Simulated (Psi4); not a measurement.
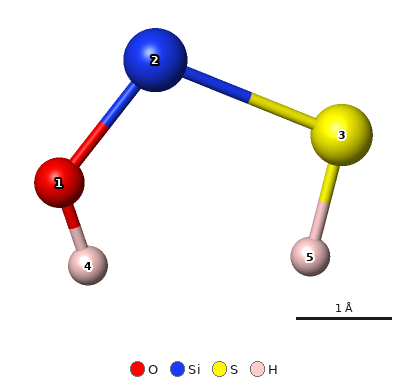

Fig. 1: The structure as given in the input (ball-and-stick view, seen at a tilt; atoms are numbered from 1 in the order of the input).

**Single-point calculation of SiH2SO**

- system: SiH2SO, SMILES O[Si]S
- method: HF/def2-SVP, RHF (Psi4 1.11)

The geometry comes from this level: PBE0-D4/def2-TZVP.

The input (calc.dat)
```
memory 1600 mb

molecule {
  0 1
  O     -2.25765580    -1.24514054    -0.61567277
  Si    -1.80808996     1.79769646    -0.15023323
  S      2.20663320     2.11384764     0.68086832
  H     -0.92483197    -2.47195074    -0.50493482
  H      2.87805289    -0.33353666     0.51154886
  units bohr
  symmetry c1
}

set globals {
  basis         def2-SVP
  puream        true
  e_convergence 1e-09
  d_convergence 1e-08
  scf_type      pk
}

energy_value = energy('hf')
print_variables()
```

Launched with:
```bash
psi4 calc.dat calc.out -n 1
```

What the program printed
```
Psi4 1.11 release

   => Loading Basis Set <=

    Name: DEF2-SVP
    Role: ORBITAL
    Keyword: BASIS

         ---------------------------------------------------------
                                   SCF
                              RHF Reference
                        1 Threads,   1525 MiB Core
         ---------------------------------------------------------

  ==> Geometry <==

    Molecular point group: c1
    Full point group: C1

    Geometry (in Bohr), charge = 0, multiplicity = 1:

       Center              X                  Y                   Z               Mass
    ------------   -----------------  -----------------  -----------------  -----------------
         O           -2.075809306224    -2.465449492676    -0.714759251720    15.994914619570
         SI          -1.626243466224     0.577387507324    -0.249319711720    27.976926534650
         S            2.388479693776     0.893538687324     0.581781838280    31.972071174400
         H           -0.742985476224    -3.692259692676    -0.604021301720     1.007825032230
         H            3.059899383776    -1.553845612676     0.412462378280     1.007825032230

  Running in c1 symmetry.

  Rotational constants: A =      0.68207  B =      0.14452  C =      0.11925 [cm^-1]
  Rotational constants: A =  20448.06416  B =   4332.47042  C =   3575.00898 [MHz]
  Nuclear repulsion =  133.931581840666354

  Charge       = 0
  Multiplicity = 1
  Electrons    = 40
  Nalpha       = 20
  Nbeta        = 20

  ==> Algorithm <==

  SCF Algorithm Type is PK.
  DIIS enabled.
  MOM disabled.
  Fractional occupation disabled.
  Guess Type is SAD.
  Energy threshold   = 1.00e-09
  Density threshold  = 1.00e-08
  Integral threshold = 1.00e-12

  ==> Primary Basis <==

  Basis Set: DEF2-SVP
    Blend: DEF2-SVP
    Number of shells: 28
    Number of basis functions: 60
    Number of Cartesian functions: 63
    Spherical Harmonics?: true
    Max angular momentum: 2

  ==> Integral Setup <==

  Using in-core PK algorithm.
   Calculation information:
      Number of atoms:                   5
      Number of AO shells:              28
      Number of primitives:             58
      Number of atomic orbitals:        63
      Number of basis functions:        60

      Integral cutoff                 1.00e-12
      Number of threads:                 1

  Performing in-core PK
  Using 3350730 doubles for integral storage.
  We computed 77061 shell quartets total.
  Whereas there are 82621 unique shell quartets.

  ==> DiskJK: Disk-Based J/K Matrices <==

    J tasked:                  Yes
    K tasked:                  Yes
    wK tasked:                  No
    Memory [MiB]:             1144
    Schwarz Cutoff:          1E-12

  Minimum eigenvalue in the overlap matrix is 1.9516306727E-02.
  Reciprocal condition number of the overlap matrix is 4.6771763133E-03.
    Using symmetric orthogonalization.

  ==> Pre-Iterations <==

  SCF Guess: Superposition of Atomic Densities via on-the-fly atomic UHF (no occupation information).

   -------------------------
    Irrep   Nso     Nmo
   -------------------------
     A         60      60
   -------------------------
    Total      60      60
   -------------------------

  ==> Iterations <==

                        Total Energy        Delta E     RMS |[F,P]|

   @RHF iter SAD:  -761.47913416147230   -7.61479e+02   0.00000e+00
   @RHF iter   1:  -762.16040365590197   -6.81269e-01   7.11723e-03 ADIIS/DIIS
   @RHF iter   2:  -762.22274139715671   -6.23377e-02   4.39878e-03 ADIIS/DIIS
   @RHF iter   3:  -762.24839768930292   -2.56563e-02   6.23605e-04 ADIIS/DIIS
   @RHF iter   4:  -762.24944466557417   -1.04698e-03   1.63430e-04 ADIIS/DIIS
   @RHF iter   5:  -762.24955131575484   -1.06650e-04   3.62583e-05 DIIS
   @RHF iter   6:  -762.24955953319068   -8.21744e-06   1.14480e-05 DIIS
   @RHF iter   7:  -762.24956049327182   -9.60081e-07   3.74163e-06 DIIS
   @RHF iter   8:  -762.24956063235254   -1.39081e-07   1.03641e-06 DIIS
   @RHF iter   9:  -762.24956064189098   -9.53844e-09   2.70633e-07 DIIS
   @RHF iter  10:  -762.24956064244827   -5.57293e-10   6.50673e-08 DIIS
   @RHF iter  11:  -762.24956064248192   -3.36513e-11   1.64616e-08 DIIS
   @RHF iter  12:  -762.24956064248317   -1.25056e-12   4.39393e-09 DIIS
  Energy and wave function converged.

  ==> Post-Iterations <==

    Orbital Energies [Eh]
    ---------------------

    Doubly Occupied:

       1A    -91.918071     2A    -68.805921     3A    -20.578728
       4A     -8.955268     5A     -6.642878     6A     -6.641312
       7A     -6.640041     8A     -6.172377     9A     -4.278659
      10A     -4.278039    11A     -4.276612    12A     -1.345716
      13A     -0.968462    14A     -0.762474    15A     -0.614625
      16A     -0.572872    17A     -0.550248    18A     -0.464443
      19A     -0.391718    20A     -0.345067

    Virtual:

      21A      0.060248    22A      0.139908    23A      0.149402
      24A      0.201554    25A      0.267437    26A      0.307352
      27A      0.478371    28A      0.561780    29A      0.563521
      30A      0.605484    31A      0.615608    32A      0.645979
      33A      0.664246    34A      0.701324    35A      0.783467
      36A      0.866975    37A      0.886357    38A      0.932117
      39A      0.934405    40A      0.978979    41A      1.052918
      42A      1.065195    43A      1.072750    44A      1.260358
      45A      1.262919    46A      1.332578    47A      1.392819
      48A      1.441842    49A      1.505045    50A      1.713105
      51A      1.818202    52A      1.864110    53A      1.948051
      54A      2.493050    55A      2.543364    56A      3.027806
      57A      3.166081    58A      3.303723    59A      3.517466
      60A      4.072733

    Final Occupation by Irrep:
              A
    DOCC [    20 ]
    NA   [    20 ]
    NB   [    20 ]

  @RHF Final Energy:  -762.24956064248317

   => Energetics <=

    Nuclear Repulsion Energy =            133.9315818406663539
    One-Electron Energy =               -1321.9552247024846565
    Two-Electron Energy =                 425.7740822193350709
    Total Energy =                       -762.2495606424831749

Computation Completed

Properties will be evaluated at   0.000000,   0.000000,   0.000000 [a0]

Properties computed using the SCF density matrix

 Multipole Moments:

 ------------------------------------------------------------------------------------
     Multipole            Electronic (a.u.)      Nuclear  (a.u.)        Total (a.u.)
 ------------------------------------------------------------------------------------

 L = 1.  Multiply by 2.5417464519 to convert [e a0] to [Debye]
 Dipole X            :         -0.8270199            1.1587060            0.3316861
 Dipole Y            :          1.8003756           -2.5896571           -0.7892815
 Dipole Z            :          0.0594182           -0.0915995           -0.0321813
 Magnitude           :                                                    0.8567477

 ------------------------------------------------------------------------------------

	total time  =          0 seconds =       0.00 minutes

  Variable Map:
  ----------------------------------------------------------------------------
  "CURRENT ENERGY"           =>    -762.249560642483
  "CURRENT REFERENCE ENERGY" =>    -762.249560642483
  "DD SOLVATION ENERGY"      =>       0.000000000000
  "HF KINETIC ENERGY"        =>     761.986588066811
  "HF POTENTIAL ENERGY"      =>   -1524.236148709294
  "HF TOTAL ENERGY"          =>    -762.249560642483
  "HF VIRIAL RATIO"          =>       2.000345114441
  "NUCLEAR REPULSION ENERGY" =>     133.931581840666
  "ONE-ELECTRON ENERGY"      =>   -1321.955224702485
  "PCM POLARIZATION ENERGY"  =>       0.000000000000
  "PE ENERGY"                =>       0.000000000000
  "SCF ITERATION ENERGY"     =>    -762.249560642483
  "SCF ITERATIONS"           =>      12.000000000000
  "SCF TOTAL ENERGY"         =>    -762.249560642483
  "TWO-ELECTRON ENERGY"      =>     425.774082219335

  Array Variable Map:
  ----------------------------------------------------------------------------
  "CURRENT DIPOLE"           =>       0.331686120097 ... -0.032181300257 1 by 3
  "SCF DIPOLE"               =>       0.331686120097 ... -0.032181300257 1 by 3
  "SCF TOTAL ENERGIES"       =>    -761.479134161472 ... -762.249560642483 1 by 13

    Psi4 run time: 0:00:00.80
```

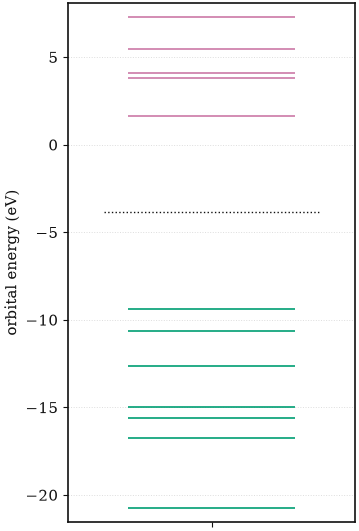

Fig. 2: Orbital energies near the frontier; the dotted line parts filled from empty levels, and levels within 0.02 eV of each other stand side by side. Highest filled −9.39 eV, lowest empty 1.64 eV, 11.03 eV apart.

Results in brief

```json
{"quantity": "outcome", "value": "converged"}
{"quantity": "total energy", "value": "−762.249561 hartree"}
{"quantity": "basis functions", "value": "60"}
{"quantity": "HOMO", "value": "−9.39 eV"}
{"quantity": "LUMO", "value": "1.64 eV"}
{"quantity": "dipole moment", "value": "2.18 D"}
{"quantity": "hardware", "value": "1 thread of Intel Xeon @ 2.90GHz (Ice Lake), 64 GiB of memory available, shared host"}
{"quantity": "wall time", "value": "1.8 s"}
{"quantity": "peak memory", "value": "0.21 GiB"}
```
